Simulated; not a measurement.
# Ti3B: a trial structure relaxed

Aim: relax Ti3B from this start, AlF3 type (R-3c, No. 167), and see where it ends.

Computed with an electronic-structure code (DFT PBE, scalar-relativistic, plane waves, PAW, unless a step's input says otherwise).

### 1 Starting point

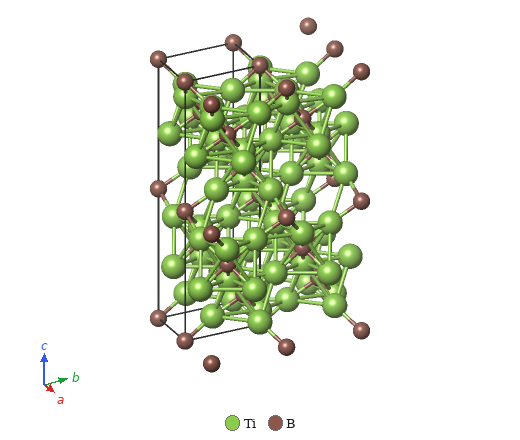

Start, viewed slightly off an axis; titanium green, boron brown. 2×2×1 cells are drawn. Atoms on the faces are drawn again on the opposite ones. The cell drawn here is the conventional one.

Coordinates:

```xyz
8
Lattice="2.6579 1.5346 4.4730 -2.6579 1.5346 4.4730 0.0000 -3.0691 4.4730" Properties=species:S:1:pos:R:3 pbc="T T T"
Ti   -0.3854   -1.5346    5.5912
Ti    1.5217    0.4335    5.5912
Ti   -1.1363    1.1010    5.5912
Ti    0.3854    1.5346    7.8277
Ti   -1.5217   -0.4335    7.8277
Ti    1.1363   -1.1010    7.8277
B     0.0000    0.0000    6.7095
B     0.0000    0.0000    0.0000
```

### 2 Probe: one point at the start

The input, input.yaml:

```yaml
crystal:
  lattice:
    - [2.65792531, 1.5345538931, 4.4729795273]
    - [-2.65792531, 1.5345538931, 4.4729795273]
    - [0.0, -3.0691077864, 4.4729795273]
  atoms:
    - { symbol: Ti, position: [0.1775, 0.3225, 0.75] }
    - { symbol: Ti, position: [0.75, 0.1775, 0.3225] }
    - { symbol: Ti, position: [0.3225, 0.75, 0.1775] }
    - { symbol: Ti, position: [0.8225, 0.6775, 0.25] }
    - { symbol: Ti, position: [0.25, 0.8225, 0.6775] }
    - { symbol: Ti, position: [0.6775, 0.25, 0.8225] }
    - { symbol: B, position: [0.5, 0.5, 0.5] }
    - { symbol: B, position: [0.0, 0.0, 0.0] }
basis:
  ecutwfc: 420
kpoints:
  mp_grid: { grid: [6, 6, 6] }
hamiltonian:
  xc: pbe
scf:
  occupations: { method: gaussian, width: 0.1 }
  lower_state_search: "off"
output:
  forces: true
  stress: true
  eigenvalues: true
```

On the command line:

```console
$ dft run input.yaml --threads 1 --pin off --max-ram 2560MiB --backend cpu --events-out ev --progress --plain --runs-dir out
```

The program printed, cut to the lines that bear on the results:

```text
Warning: RAYON_NUM_THREADS=1 ignored (pool sized by the plan → 1); use --threads N
[...]
Pseudopotentials: kind: paw
Pseudopotential: Ti, paw, valence charge 12, recommended cutoff 420 eV (normal), Ti.paw
Pseudopotential: B, paw, valence charge 3, recommended cutoff 420 eV (normal), B.paw
Functional definition: PBE
[...]
Crystal: 8 atoms, lattice volume = 109.464 Å³
Basis set: ecut = 420 eV, 2139 PW (Γ), exchange–correlation on 80×80×80 points (8 copies of the dense FFT grid, shifted against one another)
Bands: 47, of which v1, the nominal top of the filled ones, is band 39 counted from 1 (38 counted from 0)
Symmetry: 12 space group operations
Space group: R-3c (ITA 167), of the structure as read, at distance tolerance 4.8e-5 Å
[...]
Entropy (-TS):   -0.042338 eV (-5.292 meV/atom)
Fermi energy:    13.354317 eV
[...]
--- Forces (eV/Å), atoms counted from 1 ---
  atom   1  Ti    -3.06906039    -0.00000000    -0.00000000
  atom   2  Ti     1.53453019    -2.65788426    -0.00000000
  atom   3  Ti     1.53453019     2.65788426     0.00000000
  atom   4  Ti     3.06906039    -0.00000000     0.00000000
  atom   5  Ti    -1.53453019     2.65788426     0.00000000
  atom   6  Ti    -1.53453019    -2.65788426    -0.00000000
  atom   7  B      0.00000000    -0.00000000    -0.00000000
  atom   8  B     -0.00000000     0.00000000     0.00000000
[...]
--- Stress (GPa, compression-positive) ---
       49.958103      -0.000000       0.000000
       -0.000000      49.958103      -0.000000
        0.000000      -0.000000      56.219598
  P = ⅓ Tr σ = 52.0453 GPa (520.453 kbar)
--- Band table (eV; the first three rows and the last of 32) ---
[...]
```

It took 15 s on 1 thread of Intel Xeon Platinum 8259CL at 2.50GHz (Skylake/Cascade Lake), shared host; peak memory 0.5 GiB.

Read-out: pressure 52.0 GPa, largest force 3.07 eV/Å, gap on this mesh none (metal). Stress or forces are large, so a loose relaxation on a coarse mesh comes first.

(Part 1 of 3 ends here.)
